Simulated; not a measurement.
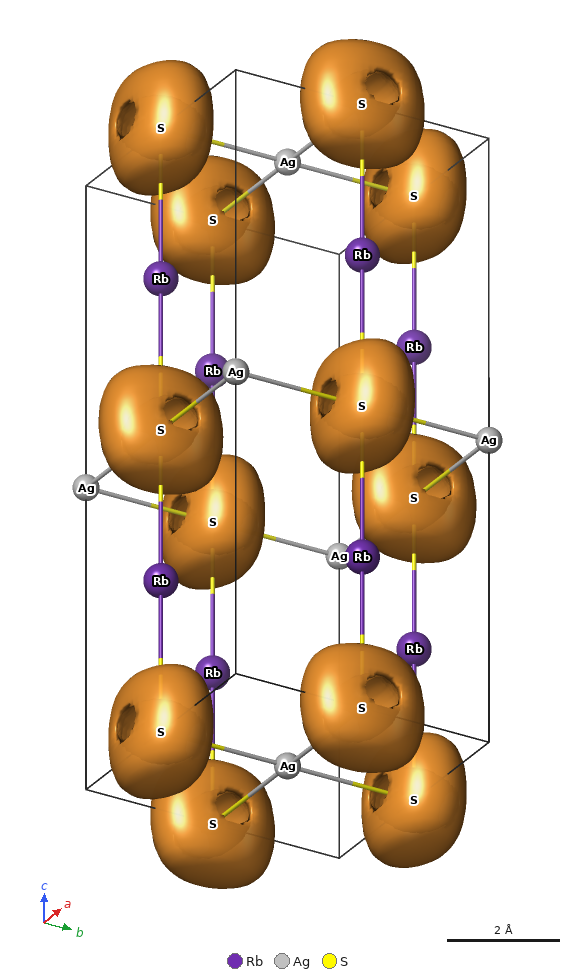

Rb₂AgS₂. Isosurface of the electron localisation function at 0.8 (orange), seen at an oblique angle. Core shells and regions of very low density are left out. Sticks mark near contacts.

Space group I4/mmm; a structure generated by program, which may or may not match a known phase; computed without spin polarisation.

Level of theory: DFT PBE, scalar-relativistic, plane waves, PAW.

What do the ELF domains correspond to?

Answer. The ELF exceeds this value in four regions wrapped around S (the valence shell of each), counted in one cell of 10 atoms. Any copies at cell faces, edges or corners count once.

Values along some short contacts:
Ag–S (2.65 Å): the ELF peaks at about 0.80 in the valence shell of S, 0.8 Å from its nucleus, and drops to about 0.15 between the two atoms. Rb–S (3.06 Å): the ELF peaks at about 0.90 in the valence shell of S, 0.8 Å from its nucleus, and drops to about 0.10 between the two atoms: no localised pair shows between them.

The PBE cell relaxation behind this (5 atoms in its input) took 3.6 min of wall time on one thread of Intel Xeon at 2.5 GHz (Skylake/Cascade Lake), with a peak memory of 0.75 GiB. The host was shared with other jobs. The program was a development build.
